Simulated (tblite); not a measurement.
Run report: C2H14B4, relaxed scan

- system: C2H14B4 (arachno-B4H10 (Et for H, site b on B))
- method: GFN2-xTB relaxed scan under a harmonic restraint, gas phase (tblite 0.8.0)

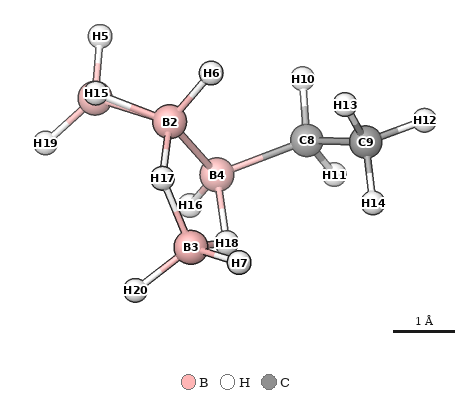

Figure 1. The input geometry (ball-and-stick view, seen at a tilt; atoms are numbered from 1 in the order of the input). Bond lengths as drawn: B–B 1.71 to 1.77 Å, B–C 1.63 Å, B–H 1.17 to 1.37 Å, C–C 1.53 Å and C–H 1.09 Å.

Input
```
{"job": {"xc": "GFN2-xTB", "basis": "xTB", "coordinate": [["d", [15, 0], 1], ["d", [15, 1], -1]], "kind": "drive"}, "charge": 0, "multiplicity": 1}
B     -1.068490     1.628935     1.501639
B     -1.020999     0.111982     0.703520
B     -1.309546     0.015942    -1.466376
B      0.401085     0.706031    -0.166401
H     -0.541441     1.697815     2.545193
H     -0.840959    -0.910695     1.266942
H     -1.352154    -1.035596    -1.994502
C      1.685882    -0.260292     0.080863
C      1.534093    -1.732078    -0.312238
H      1.966837    -0.218138     1.136655
H      2.544816     0.134359    -0.470819
H      2.465788    -2.272561    -0.146125
H      0.755005    -2.219518     0.268436
H      1.276611    -1.822472    -1.365943
H     -1.962039     0.717586     1.420969
H      0.724013     1.795252    -0.442239
H     -1.804577    -0.185803    -0.290039
H     -0.106621     0.353216    -1.387438
H     -1.437828     2.628235     1.012427
H     -1.927567     0.900415    -1.935056
```

The first line tells a small driver script what to run in tblite; the rest is the geometry in Å.

Run as:
```bash
OMP_NUM_THREADS=1 python <driver script> task.json out
```

Output
```
point  coordinate     E/eV
  0     -0.183     -443.37107
  1     -0.301     -443.42765
  2     -0.419     -443.46989
  3     -0.536     -443.49674
  4     -0.653     -443.50696
  5     -0.770     -443.49899
  6     -0.903     -443.49092
  7     -1.038     -443.51593
```

Summary

- outcome: converged
- hardware: 1 CPU thread, shared host
- wall time: 0.88 s
- peak memory: 0.18 GiB

Hardware: one thread of Arm Neoverse V1. The machine was shared with other jobs.
